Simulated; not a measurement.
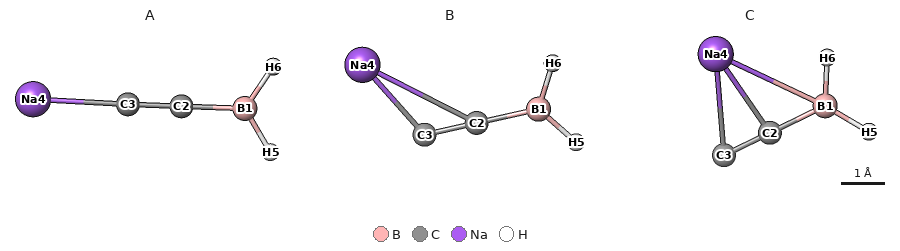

3 geometries from one relaxation of C₂H₂BNa, in shuffled order. A ball-and-stick model, seen at a tilt.



The calculation used RKS PBE-D4/def2-SVP. Set-up: force threshold 0.03 eV/Å; at most 250 steps.

Question: Put them in the order of the run, from the start to the converged end.

Answer: C, B, A. They are steps 0, 8, 15, at +10.3 kcal/mol, +2.84 kcal/mol relative to the last. The energy falls by 10.3 kcal/mol in 15 geometry steps. Largest force component: 3.7 eV/Å at the start, 0.0044 eV/Å at the end. Na4 moves most after the best rigid fit: 2.27 Å. Largest moves by element: Na 2.27 Å, C 1.35 Å, H 1.11 Å, B 0.47 Å. Among the contacts that change: Na4–H6 2.625 → 5.705 Å, B1–Na4 2.894 → 4.987 Å, C2–Na4 2.410 → 3.493 Å, C3–Na4 2.652 → 2.234 Å. Bonds break, among them: B1–Na4 (2.89 → 4.99 Å), C2–Na4 (2.41 → 3.49 Å). Among the angles between lasting bonds that change: C2–C3–Na4 65.2° → 178.9°.

The run behind this (6 atoms in its input) took 16 s of wall time on 2 threads of Arm Neoverse V2. Command: `dft run in.yaml --threads 2 --pin off --events-out ev --progress --plain --max-ram 4352MiB`. The host was shared with other jobs. The program was a development build.
